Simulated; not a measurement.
# Cl on Pt(111): change of the work function

Aim: the work function of Pt(111) at several coverages of Cl (fcc site), and the dipole that each adsorbate carries.

Main program and level: unnamed code; plane-wave DFT, PBE, built-in PAW.

## Step 1: Set-up

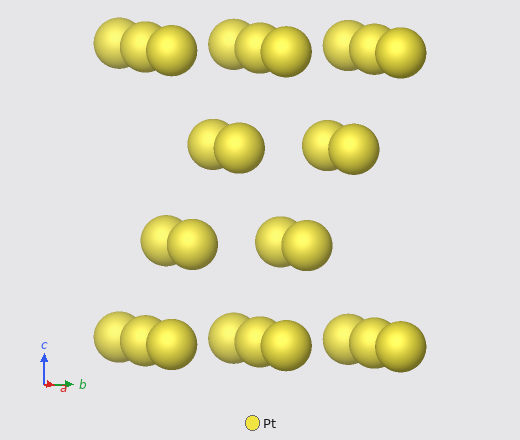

Start, viewed from the side, with the c axis up; platinum yellow. 2×2×1 cells are drawn. Some periodic images of atoms are drawn too.

The cell holds 4 atoms: 4 Pt. Cell: a = 2.772 Å, b = 2.772 Å, c = 24.790 Å, α = 90.0°, β = 90.0°, γ = 60.0°. Vacuum lies along c.

## Step 2: The clean slab

The bare slab comes first, as the zero from which every change is counted. The two lowest layers are held at bulk places and the upper ones relax. The dipole correction removes the false field that a one-sided slab makes across the periodic vacuum, so each face gets a flat vacuum level of its own.

File input.yaml:

```yaml
crystal:
  lattice:
    - [2.7718585823, 0.0, 0.0]
    - [1.3859292911, 2.4004999479, 0.0]
    - [0.0, 0.0, 24.7896391657]
  atoms:
    - { symbol: Pt, position: [0.0, 0.0, 0.3630549013] }
    - { symbol: Pt, position: [0.3333333333, 0.3333333333, 0.4543516338] }
    - { symbol: Pt, position: [0.6666666667, 0.6666666667, 0.5456483662] }
    - { symbol: Pt, position: [0.0, 0.0, 0.6369450987] }
kpoints:
  mp_grid: { grid: [12, 12, 1] }
hamiltonian:
  xc: pbe
scf:
  occupations: { method: fermi_dirac, width: 0.1 }
  convergence: { dr2_threshold: 1.0e-08 }
efield:
  axis: 3
  dipole_correction: true
  ramp_position: 0.97
  ramp_width: 0.06
relax:
  f_tol: 0.02
  max_steps: 60
  constraints: [{ sites: [0, 1] }]
output:
  write_potential: true
  write_density: true
  volumetric_format: npy
```

Started as:

```sh
> dft run input.yaml --threads 4 --pin off --max-ram 6144MiB --backend cpu --events-out ev --progress --plain --runs-dir out
```

Numbers of over 12 decimals in the logs are rounded to 6 here.

The log of the run:

```text
Engine: dft, aarch64-unknown-linux-gnu
Pseudopotentials: kind: paw
Pseudopotential: Pt, paw, valence charge 18, recommended cutoff 420 eV (normal), Pt.paw
Functional definition: PBE
  parameter kappa = 0.804
  parameter beta = 0.066725
  exchange = pbe_x(kappa = kappa, mu = beta*pi^2/3)
  correlation = pbe_c(beta = beta)
Crystal: 4 atoms, lattice volume = 164.946 Å³
Basis set: ecut = 420 eV, 3263 PW (Γ), exchange–correlation on 40×40×360 points (8 copies of the dense FFT grid, shifted against one another)
Bands: 44, of which v1, the nominal top of the filled ones, is band 36 counted from 1 (35 counted from 0)
Symmetry: 6 space group operations
k-points: 19 of 144 (time reversal used)
Non-local potential: Pt, projectors of the file, l = 0: 3, l = 1: 2, l = 2: 2, l = 3: 1
PAW form: soft (Blöchl's): semilocal exchange-correlation on the pseudo side does not see the compensation charge
PAW one-centre angular grid: Pt, 590 points (default); XC on 64 Gauss nodes
Initial density: superposition of atomic densities (neutral atoms: chi_scale 0, normalization atom), corrected by the library's trained network
Initial wavefunctions: pseudopotential atomic-orbital guess
Functional: x = pbe(κ = 0.804, μ = 0.219515), c = pbe(β = 0.066725)
SCF iter   1: F=—  HF=-50090.991717 eV  |F-HF|=—  |Δ(HF+E_count)|=         —  Δρ=5.75e-3  dr2=3.09e-1  ethr=1.77e-3  p=-0.000 e·Å  D=-7.16e-15 V/Å  ΔV_dip=0.00 eV  dr2_dipole=3.81e-7  V_vac-E_F(+/−)=5.23/5.23 eV  ⟨swp⟩=8.8  Hψ=3876  notcnv=0  defer=3
efield: sawtooth ramp at fractional position 0.9700 (set: `efield.ramp_position`, or a place that a band, a saddle search or an elastic batch's reference lends), width 0.0600; the density the first Hamiltonian is built on has a dipole p = -0.000 e·Å; the dipole correction subtracts the counter field D = -7.16e-15 V/Å, which shifts the + side's vacuum level by +0.00 eV against the − side's; the planar-averaged density in the ramp window peaks in size at 7.4e-6 e/Å³
preconditioner: auto → LDOS  [metal: Δε(μ)=0.021 eV  Ē_g=7.789 eV  σ=0.100 eV  W_gap=0.05  n_scr=18 (ndim 8)  ℏωp=18.3 eV  f_vac=0.582  D(μ)=6.47/eV (n_scr^D=38)  β→1.0]
SCF iter   2: F=—  HF=-50090.990107 eV  |F-HF|=—  |Δ(HF+E_count)|=   1.61e-3  Δρ=3.29e-3  dr2=3.42e-2  ethr=4.29e-4  p=-0.000 e·Å  D=-9.35e-6 V/Å  ΔV_dip=0.00 eV  dr2_dipole=9.86e-8  V_vac-E_F(+/−)=5.71/5.71 eV  ⟨swp⟩=2.5  Hψ=1067  notcnv=0  defer=17
SCF iter   3: F=—  HF=-50090.987451 eV  |F-HF|=—  |Δ(HF+E_count)|=   2.66e-3  Δρ=1.41e-3  dr2=2.98e-2  ethr=4.75e-5  p=0.000 e·Å  D=7.74e-6 V/Å  ΔV_dip=-0.00 eV  dr2_dipole=2.74e-8  V_vac-E_F(+/−)=5.60/5.60 eV  ⟨swp⟩=2.6  Hψ=1528  notcnv=0  defer=17
SCF iter   4: F=—  HF=-50090.985231 eV  |F-HF|=—  |Δ(HF+E_count)|=   2.22e-3  Δρ=6.04e-4  dr2=1.66e-3  ethr=4.14e-5  p=-0.000 e·Å  D=-5.42e-7 V/Å  ΔV_dip=0.00 eV  dr2_dipole=8.19e-11  V_vac-E_F(+/−)=5.69/5.69 eV  ⟨swp⟩=2.1  Hψ=1183  notcnv=0  defer=17
SCF iter   5: F=—  HF=-50090.985131 eV  |F-HF|=—  |Δ(HF+E_count)|=   9.99e-5  Δρ=2.71e-4  dr2=8.45e-5  ethr=2.30e-6  p=-0.000 e·Å  D=-3.79e-7 V/Å  ΔV_dip=0.00 eV  dr2_dipole=9.28e-10  V_vac-E_F(+/−)=5.68/5.68 eV  ⟨swp⟩=2.7  Hψ=1289  notcnv=0  defer=17
SCF iter   6: F=—  HF=-50090.985171 eV  |F-HF|=—  |Δ(HF+E_count)|=   3.93e-5  Δρ=4.16e-5  dr2=6.87e-6  ethr=1.17e-7  p=-0.000 e·Å  D=-3.54e-7 V/Å  ΔV_dip=0.00 eV  dr2_dipole=4.43e-10  V_vac-E_F(+/−)=5.66/5.66 eV  ⟨swp⟩=2.3  Hψ=1282  notcnv=0  defer=17
SCF iter   7: F=—  HF=-50090.985173 eV  |F-HF|=—  |Δ(HF+E_count)|=   2.44e-6  Δρ=1.19e-5  dr2=1.39e-7  ethr=9.55e-9  p=-0.000 e·Å  D=-4.82e-8 V/Å  ΔV_dip=0.00 eV  dr2_dipole=7.88e-11  V_vac-E_F(+/−)=5.66/5.66 eV  ⟨swp⟩=2.1  Hψ=1241  notcnv=0  defer=15
SCF iter   8: F=-50090.985173 eV  HF=-50090.985173 eV  |F-HF|=5.50e-8  |Δ(HF+E_count)|=   2.84e-7  Δρ=3.95e-6  dr2=8.82e-9  ethr=1.39e-11  p=-0.000 e·Å  D=-4.02e-9 V/Å  ΔV_dip=0.00 eV  dr2_dipole=1.66e-11  V_vac-E_F(+/−)=5.66/5.66 eV  ⟨swp⟩=8.5  Hψ=6833  notcnv=0
SCF 1 converged in 8 iterations: F = -50090.985173 eV  dr2 = 8.82e-9
  greatest PAW one-centre occupation: 1.000 electrons in one spin orbital (limit 2), on the Pt atom at site 2 (counted from 0), in its partial waves of l = 0
relax step   1: F+E_penalty+E_count = -50090.98517332 eV  Δ(F+E_penalty+E_count) = +0.000e0 eV  max|allowed force component| = 4.882e-1 eV/Å  Δτ_max = 0.0000 Å  (8 SCF iters, accepted)
Initial density: handed on by an earlier stage of this run
Initial wavefunctions: those handed on with the density
iter 1 solved again at ethr=6.41e-4 eV; its pass at ethr=3.10e-3 eV (dr2=4.62e-1 eV) is discarded
SCF iter   1: F=—  HF=-50091.029102 eV  |F-HF|=—  |Δ(HF+E_count)|=         —  Δρ=1.16e-2  dr2=4.80e-1  ethr=6.41e-4  p=0.000 e·Å  D=2.66e-7 V/Å  ΔV_dip=-0.00 eV  dr2_dipole=1.45e-1  V_vac-E_F(+/−)=5.71/5.71 eV  ⟨swp⟩=1.3  Hψ=3370  notcnv=0  defer=8
efield: sawtooth ramp at fractional position 0.9700 (set: `efield.ramp_position`, or a place that a band, a saddle search or an elastic batch's reference lends), width 0.0600; the density the first Hamiltonian is built on has a dipole p = 0.000 e·Å; the dipole correction subtracts the counter field D = 2.66e-7 V/Å, which shifts the + side's vacuum level by -0.00 eV against the − side's; the planar-averaged density in the ramp window peaks in size at 3.0e-6 e/Å³
preconditioner: auto → LDOS  [metal: Δε(μ)=0.019 eV  Ē_g=7.721 eV  σ=0.100 eV  W_gap=0.05  n_scr=18 (ndim 8)  ℏωp=18.3 eV  f_vac=0.575  D(μ)=6.64/eV (n_scr^D=50)  β→1.0]
SCF iter   2: F=—  HF=-50091.023855 eV  |F-HF|=—  |Δ(HF+E_count)|=   5.25e-3  Δρ=5.67e-3  dr2=1.45e-1  ethr=6.41e-4  p=0.004 e·Å  D=4.87e-3 V/Å  ΔV_dip=-0.12 eV  dr2_dipole=2.41e-2  V_vac-E_F(+/−)=5.55/5.67 eV  ⟨swp⟩=2.2  Hψ=1413  notcnv=0  defer=8
SCF iter   3: F=—  HF=-50091.004025 eV  |F-HF|=—  |Δ(HF+E_count)|=   1.98e-2  Δρ=2.86e-3  dr2=4.20e-2  ethr=2.02e-4  p=-0.007 e·Å  D=-7.20e-3 V/Å  ΔV_dip=0.18 eV  dr2_dipole=8.42e-5  V_vac-E_F(+/−)=5.86/5.68 eV  ⟨swp⟩=2.5  Hψ=1442  notcnv=0  defer=8
SCF iter   4: F=—  HF=-50090.997106 eV  |F-HF|=—  |Δ(HF+E_count)|=   6.92e-3  Δρ=9.64e-4  dr2=2.01e-3  ethr=5.84e-5  p=-0.003 e·Å  D=-3.38e-3 V/Å  ΔV_dip=0.08 eV  dr2_dipole=4.64e-5  V_vac-E_F(+/−)=5.76/5.68 eV  ⟨swp⟩=2.2  Hψ=1278  notcnv=0  defer=9
SCF iter   5: F=—  HF=-50090.996569 eV  |F-HF|=—  |Δ(HF+E_count)|=   5.37e-4  Δρ=2.91e-4  dr2=3.62e-4  ethr=2.79e-6  p=-0.003 e·Å  D=-2.80e-3 V/Å  ΔV_dip=0.07 eV  dr2_dipole=2.93e-5  V_vac-E_F(+/−)=5.74/5.68 eV  ⟨swp⟩=2.4  Hψ=1502  notcnv=0  defer=14
[...]
SCF iter   5: F=—  HF=-50091.007549 eV  |F-HF|=—  |Δ(HF+E_count)|=   1.10e-4  Δρ=1.80e-4  dr2=2.14e-4  ethr=1.16e-6  p=-0.001 e·Å  D=-7.97e-4 V/Å  ΔV_dip=0.02 eV  dr2_dipole=3.83e-6  V_vac-E_F(+/−)=5.69/5.67 eV  ⟨swp⟩=3.1  Hψ=1402  notcnv=0  defer=18
SCF iter   6: F=—  HF=-50091.007549 eV  |F-HF|=—  |Δ(HF+E_count)|=   5.92e-7  Δρ=9.20e-5  dr2=5.87e-5  ethr=2.97e-7  p=-0.001 e·Å  D=-1.00e-3 V/Å  ΔV_dip=0.02 eV  dr2_dipole=6.29e-8  V_vac-E_F(+/−)=5.70/5.67 eV  ⟨swp⟩=1.1  Hψ=836  notcnv=0  defer=18
SCF iter   7: F=—  HF=-50091.007553 eV  |F-HF|=—  |Δ(HF+E_count)|=   3.98e-6  Δρ=3.49e-5  dr2=1.06e-5  ethr=8.15e-8  p=-0.001 e·Å  D=-1.10e-3 V/Å  ΔV_dip=0.03 eV  dr2_dipole=8.91e-8  V_vac-E_F(+/−)=5.70/5.67 eV  ⟨swp⟩=1.2  Hψ=849  notcnv=0  defer=18
SCF iter   8: F=—  HF=-50091.007553 eV  |F-HF|=—  |Δ(HF+E_count)|=  6.48e-10  Δρ=1.21e-5  dr2=9.30e-7  ethr=1.47e-8  p=-0.001 e·Å  D=-1.07e-3 V/Å  ΔV_dip=0.03 eV  dr2_dipole=4.14e-9  V_vac-E_F(+/−)=5.70/5.67 eV  ⟨swp⟩=1.3  Hψ=862  notcnv=0  defer=18
SCF iter   9: F=—  HF=-50091.007565 eV  |F-HF|=—  |Δ(HF+E_count)|=   1.21e-5  Δρ=4.45e-6  dr2=4.81e-8  ethr=1.29e-9  p=-0.001 e·Å  D=-1.05e-3 V/Å  ΔV_dip=0.03 eV  dr2_dipole=1.78e-11  V_vac-E_F(+/−)=5.70/5.67 eV  ⟨swp⟩=2.0  Hψ=1206  notcnv=0  defer=17
SCF iter  10: F=-50091.007565 eV  HF=-50091.007565 eV  |F-HF|=8.45e-9  |Δ(HF+E_count)|=   3.09e-8  Δρ=1.25e-6  dr2=6.43e-9  ethr=1.39e-11  p=-0.001 e·Å  D=-1.05e-3 V/Å  ΔV_dip=0.03 eV  dr2_dipole=6.79e-10  V_vac-E_F(+/−)=5.70/5.67 eV  ⟨swp⟩=10.8  Hψ=6134  notcnv=0
SCF 3 converged in 10 iterations: F = -50091.007565 eV  dr2 = 6.43e-9
relax step   3: F+E_penalty+E_count = -50091.00756550 eV  Δ(F+E_penalty+E_count) = -1.103e-2 eV  max|allowed force component| = 7.115e-2 eV/Å  Δτ_max = 0.0918 Å  (10 SCF iters, accepted)
SCF iter   1: F=—  HF=-50091.008207 eV  |F-HF|=—  |Δ(HF+E_count)|=         —  Δρ=8.74e-4  dr2=5.06e-3  ethr=8.17e-5  p=-0.001 e·Å  D=-1.05e-3 V/Å  ΔV_dip=0.03 eV  dr2_dipole=1.69e-3  V_vac-E_F(+/−)=5.70/5.68 eV  ⟨swp⟩=2.1  Hψ=1462  notcnv=0  defer=18
efield: sawtooth ramp at fractional position 0.9700 (set: `efield.ramp_position`, or a place that a band, a saddle search or an elastic batch's reference lends), width 0.0600; the density the first Hamiltonian is built on has a dipole p = -0.001 e·Å; the dipole correction subtracts the counter field D = -1.05e-3 V/Å, which shifts the + side's vacuum level by +0.03 eV against the − side's; the planar-averaged density in the ramp window peaks in size at 2.0e-6 e/Å³
preconditioner: auto → LDOS  [metal: Δε(μ)=0.023 eV  Ē_g=7.759 eV  σ=0.100 eV  W_gap=0.06  n_scr=18 (ndim 8)  ℏωp=18.3 eV  f_vac=0.578  D(μ)=6.69/eV (n_scr^D=50)  β→1.0]
SCF iter   2: F=—  HF=-50091.008118 eV  |F-HF|=—  |Δ(HF+E_count)|=   8.90e-5  Δρ=3.88e-4  dr2=1.13e-3  ethr=7.03e-6  p=-0.001 e·Å  D=-6.34e-4 V/Å  ΔV_dip=0.02 eV  dr2_dipole=3.13e-4  V_vac-E_F(+/−)=5.69/5.67 eV  ⟨swp⟩=2.1  Hψ=1263  notcnv=0  defer=18
SCF iter   3: F=—  HF=-50091.008031 eV  |F-HF|=—  |Δ(HF+E_count)|=   8.73e-5  Δρ=2.54e-4  dr2=3.19e-4  ethr=1.57e-6  p=-0.002 e·Å  D=-1.78e-3 V/Å  ΔV_dip=0.04 eV  dr2_dipole=1.14e-6  V_vac-E_F(+/−)=5.72/5.67 eV  ⟨swp⟩=2.1  Hψ=1334  notcnv=0  defer=18
SCF iter   4: F=—  HF=-50091.007980 eV  |F-HF|=—  |Δ(HF+E_count)|=   5.11e-5  Δρ=5.52e-5  dr2=1.73e-5  ethr=4.43e-7  p=-0.001 e·Å  D=-1.25e-3 V/Å  ΔV_dip=0.03 eV  dr2_dipole=8.32e-7  V_vac-E_F(+/−)=5.70/5.67 eV  ⟨swp⟩=2.6  Hψ=1384  notcnv=0  defer=18
SCF iter   5: F=—  HF=-50091.007963 eV  |F-HF|=—  |Δ(HF+E_count)|=   1.72e-5  Δρ=2.60e-5  dr2=4.55e-6  ethr=2.40e-8  p=-0.001 e·Å  D=-1.28e-3 V/Å  ΔV_dip=0.03 eV  dr2_dipole=1.21e-7  V_vac-E_F(+/−)=5.70/5.67 eV  ⟨swp⟩=2.7  Hψ=1356  notcnv=0  defer=18
SCF iter   6: F=—  HF=-50091.007983 eV  |F-HF|=—  |Δ(HF+E_count)|=   2.01e-5  Δρ=1.36e-5  dr2=1.33e-6  ethr=6.32e-9  p=-0.001 e·Å  D=-1.27e-3 V/Å  ΔV_dip=0.03 eV  dr2_dipole=2.87e-9  V_vac-E_F(+/−)=5.70/5.67 eV  ⟨swp⟩=1.2  Hψ=826  notcnv=0  defer=18
SCF iter   7: F=—  HF=-50091.007983 eV  |F-HF|=—  |Δ(HF+E_count)|=   1.03e-7  Δρ=5.23e-6  dr2=2.29e-7  ethr=1.84e-9  p=-0.001 e·Å  D=-1.26e-3 V/Å  ΔV_dip=0.03 eV  dr2_dipole=3.63e-9  V_vac-E_F(+/−)=5.70/5.67 eV  ⟨swp⟩=1.2  Hψ=830  notcnv=0  defer=18
SCF iter   8: F=—  HF=-50091.007983 eV  |F-HF|=—  |Δ(HF+E_count)|=   2.14e-8  Δρ=1.98e-6  dr2=1.76e-8  ethr=3.18e-10  p=-0.001 e·Å  D=-1.27e-3 V/Å  ΔV_dip=0.03 eV  dr2_dipole=2.54e-10  V_vac-E_F(+/−)=5.70/5.67 eV  ⟨swp⟩=1.3  Hψ=909  notcnv=0  defer=18
SCF iter   9: F=-50091.007983 eV  HF=-50091.007983 eV  |F-HF|=3.31e-9  |Δ(HF+E_count)|=   1.66e-8  Δρ=5.77e-7  dr2=7.83e-10  ethr=1.39e-11  p=-0.001 e·Å  D=-1.27e-3 V/Å  ΔV_dip=0.03 eV  dr2_dipole=2.51e-12  V_vac-E_F(+/−)=5.70/5.67 eV  ⟨swp⟩=9.9  Hψ=5733  notcnv=0
SCF 4 converged in 9 iterations: F = -50091.007983 eV  dr2 = 7.83e-10
relax step   4: F+E_penalty+E_count = -50091.00798290 eV  Δ(F+E_penalty+E_count) = -4.174e-4 eV  max|allowed force component| = 3.489e-4 eV/Å  Δτ_max = 0.0131 Å  (9 SCF iters, accepted)
NSCF: frozen V_eff on 19 k-points
the band table was solved once a step of the walk had ended and its energy, with any forces and stress, was formed, with the checks that follow a solve (4587 applications of the Hamiltonian). They found nothing against the state; the energy, forces and stress were not computed again (output.eigenvalues in the input reference)
SCF converged after 9 iterations
Free energy (F): -50091.007983 eV
Harris-Foulkes:  -50091.007983 eV  (|F-HF|=3.31e-9)
Internal energy: -50090.790083 eV  (E = F + TS)
E sigma→0 (E₀):  -50090.899033 eV
Entropy (-TS):   -0.217900 eV (-54.475 meV/atom)
Fermi energy:    4.900471 eV
Dipole field:    D = -0.001268 V/Å  (p = -0.001156 e·Å, saw-weighted, corrected)
Work function:   Φ+ = 5.7030 eV   Φ− = 5.6716 eV
Levels:          The Fermi level and band energies are counted from a zero that moves with the ramp; work functions are not
--- Per-component energies (eV) ---
  E_band       = -1818.910559
  E_kinetic    = 2546.761399
  E_local      = -123966.042102  (includes V_loc(G=0)·N_el)
  E_nonlocal   = 800.189997
  E_hartree    = 60581.100929
  E_xc         = -1044.614578
  E_vxc        = -1207.827317  (∫ρ·V_xc dr)
  E_paw        = -37816.082999  (= ΣΔE_a)
  E_vpaw       = -1154.195294  (= ΣTr[D̂ρ^β])
  E_aug_tail   = 0.000812  (compensation charges beyond the density's cutoff)
  E_efield     = 0.000001  (sawtooth field / dipole correction)
  E_vefield    = 0.003640  (∫n·V_field dr)
  E_ewald      = 48807.896459
  E_smearing   = -0.217900  (= −TS)
  E_closure    = -0.000000  (closes the sum)
  Σ components = -50091.007983   (vs F -50091.007983, Δ=0.00e0)
--- Forces (eV/Å), atoms counted from 1 ---
  atom   1  Pt    -0.00000000    -0.00000000    -0.48014122
  atom   2  Pt     0.00000000    -0.00000000     0.47992545
  atom   3  Pt    -0.00000000    -0.00000000     0.00034885
  atom   4  Pt    -0.00000000     0.00000000    -0.00014217
  max |Σ_I F_I| component: 9.09e-6 eV/Å
--- Band table (eV; the first three rows and the last of 19) ---
  k-point 0: bands = [... 32 lower, 3.3721, 3.7295, 3.7295, 4.4538, 4.4538, 4.4677, 4.8736, 4.8736, ... 4 higher]
  k-point 1: bands = [... 32 lower, 3.2564, 3.5694, 3.7370, 3.8498, 4.2372, 4.4477, 4.8839, 5.4119, ... 4 higher]
  k-point 2: bands = [... 32 lower, 3.0456, 3.1540, 3.4980, 3.7132, 4.4250, 4.6025, 4.9064, 6.3631, ... 4 higher]
  k-point 18: bands = [... 32 lower, 4.2535, 4.5924, 4.6084, 4.6216, 9.8513, 9.8824, 9.8903, 10.6257, ... 4 higher]
--- Relaxed structure (4 steps of the walk, 4 accepted, 0 SCFs on fresh bases) ---
  F+E_penalty+E_count = -50091.00798290 eV   max|allowed force component| = 3.489e-4 eV/Å
  atoms:
    - { symbol: Pt, position: [0.0, 0.0, 0.363055] }
    - { symbol: Pt, position: [0.333333, 0.333333, 0.454352] }
    - { symbol: Pt, position: [0.666667, 0.666667, 0.547405] }
    - { symbol: Pt, position: [1.7860744536953496e-18, -8.930372268476717e-19, 0.641619] }
```

Wall time 14 s (4 threads of Arm Neoverse V2, shared host); peak memory 0.48 GiB.

Relaxation path:

```tsv
step	energy less that of the first step (eV)	largest force component (eV/Å)
1	0.0000	0.4882
2	-0.0114	0.3306
3	-0.0224	0.0711
4	-0.0228	0.0003
```

Forces are held to the 6 operations that the run works with; a distortion that breaks them can't arise in this run.

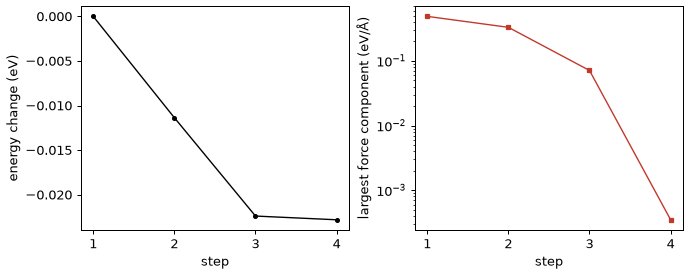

Energy and largest force along the relaxation.

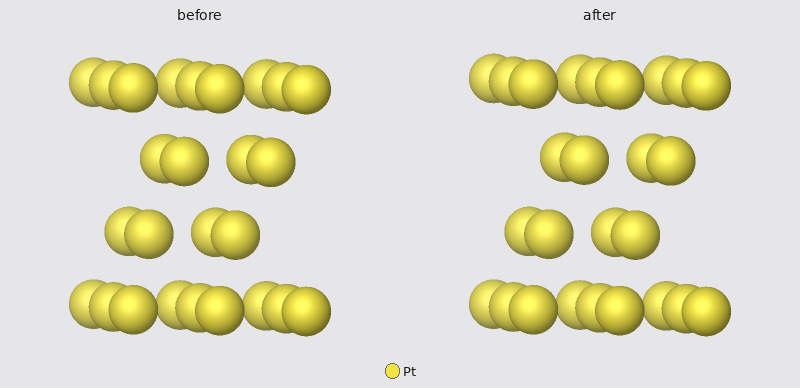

The structure before and after the relaxation, drawn at the same scale.

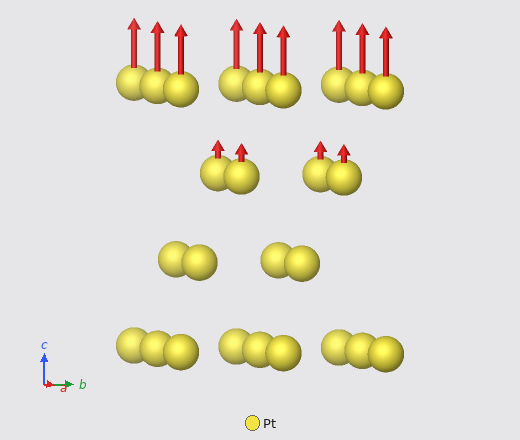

Displacements in the relaxation, exaggerated; the longest in the cell stands for 0.12 Å. 2×2×1 cells are drawn. Some periodic images of atoms are drawn too.

The atoms that moved most (Å):

```tsv
atom	dx	dy	dz	length
Pt4	0.000	0.000	0.116	0.116
Pt3	0.000	0.000	0.044	0.044
```

Final coordinates:

```cif
data_structure
_symmetry_space_group_name_H-M 'P 1'
_symmetry_Int_Tables_number 1
_cell_length_a 2.7719
_cell_length_b 2.7719
_cell_length_c 24.7896
_cell_angle_alpha 90.000
_cell_angle_beta 90.000
_cell_angle_gamma 60.000
_cell_volume 164.95
loop_
_atom_site_label
_atom_site_type_symbol
_atom_site_fract_x
_atom_site_fract_y
_atom_site_fract_z
_atom_site_occupancy
Pt1 Pt 0.00000 0.00000 0.36305 1
Pt2 Pt 0.33333 0.33333 0.45435 1
Pt3 Pt 0.66667 0.66667 0.54741 1
Pt4 Pt 0.00000 0.00000 0.64162 1
```

Numbers from this step:

- energy at zero smearing: -50090.8990 eV
- work function, upper face: 5.703 eV
- work function, lower face: 5.672 eV
- dipole along the normal: -0.001156 e·Å
- step between the vacuum levels: 0.03143 eV

Running mean over 2.263 Å of the planar mean; the ramp of the sawtooth is left out. Table of electron's electrostatic potential energy less the Fermi level by z:

```tsv
z (Å)	electron's electrostatic potential energy less the Fermi level (eV)
4	5.67
6	5.61
8	-4.97
10	-12.1
12	-11.8
14	-11.8
16	-11.3
18	4.90
20	5.70
```

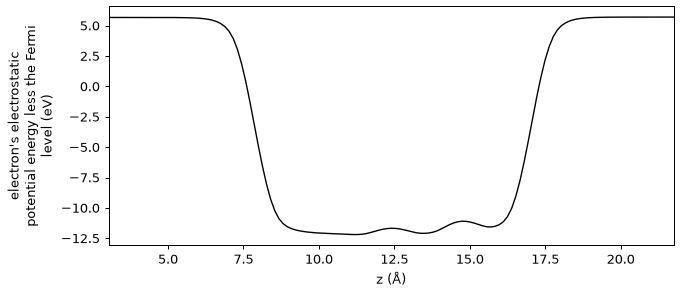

Electron's electrostatic potential energy less the Fermi level, plotted against z.

The relaxation took 4 steps and lowered the energy by 0.023 eV; the largest force on the free atoms ends at 3.5e-4 eV/Å.

The work function of the upper face is 5.70 eV.

(Part 1 of 3 ends here.)

[Logs are printed without paths, hosts, clocks, repeated set-up lines and the standing remarks that a program may print on its own settings, such as how far it seeks lower states.]

[Hosts, paths, dates, database ids (printed as entryN), source tags and the programs' standing remarks are cut or masked in the printed files.]

[Maps of the electrostatic potential energy from the program leave out the sawtooth potential of an applied field or a dipole correction, so their vacuum need not be flat; planar profiles and work functions include it.]
